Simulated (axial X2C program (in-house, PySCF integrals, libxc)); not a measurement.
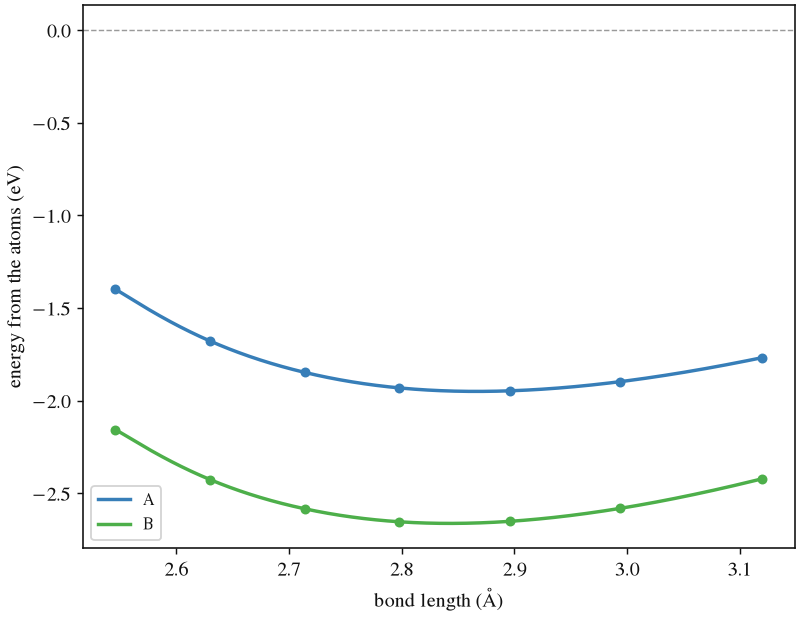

Energy from the atoms of AtCa⁺ without and with spin-orbit coupling, each for the lowest determinant of its search; each curve counts from its own atoms. Two-component run: Diatomic molecule, all-electron two-component X2C with atomic mean field, collinear spin, one determinant with the occupation by ω held, energies from the lowest atomic determinants, closed shells restricted. Computed with an in-house axial X2C program; basis dyall-cv3z; with the Gaunt term; method CCSD; correlated electrons 8; virtual cutoff 25 Eh; natural virtual spinors 82; charged fragment Ca+; Ω = 0. The other run uses one-electron spin-free X2C with complex orbitals, without the two-electron relativistic terms, so the difference isn't spin-orbit coupling alone; closed shells. Splines pass through the computed points, which are marked.

### The curves are spin-free and two-component. Which is which?

A: two-component (−1.40 eV at 2.55 Å); B: spin-free (−2.16 eV at 2.55 Å).

Limits of at least one run: outer core s and p shells of the metal frozen, core-valence correlation missing.

Of two timed runs behind this (inputs of 2 atoms), the shorter took 13 s of wall time and the longer 19 s, on one thread of Arm Neoverse V2. The hosts were shared, so the times are rough.
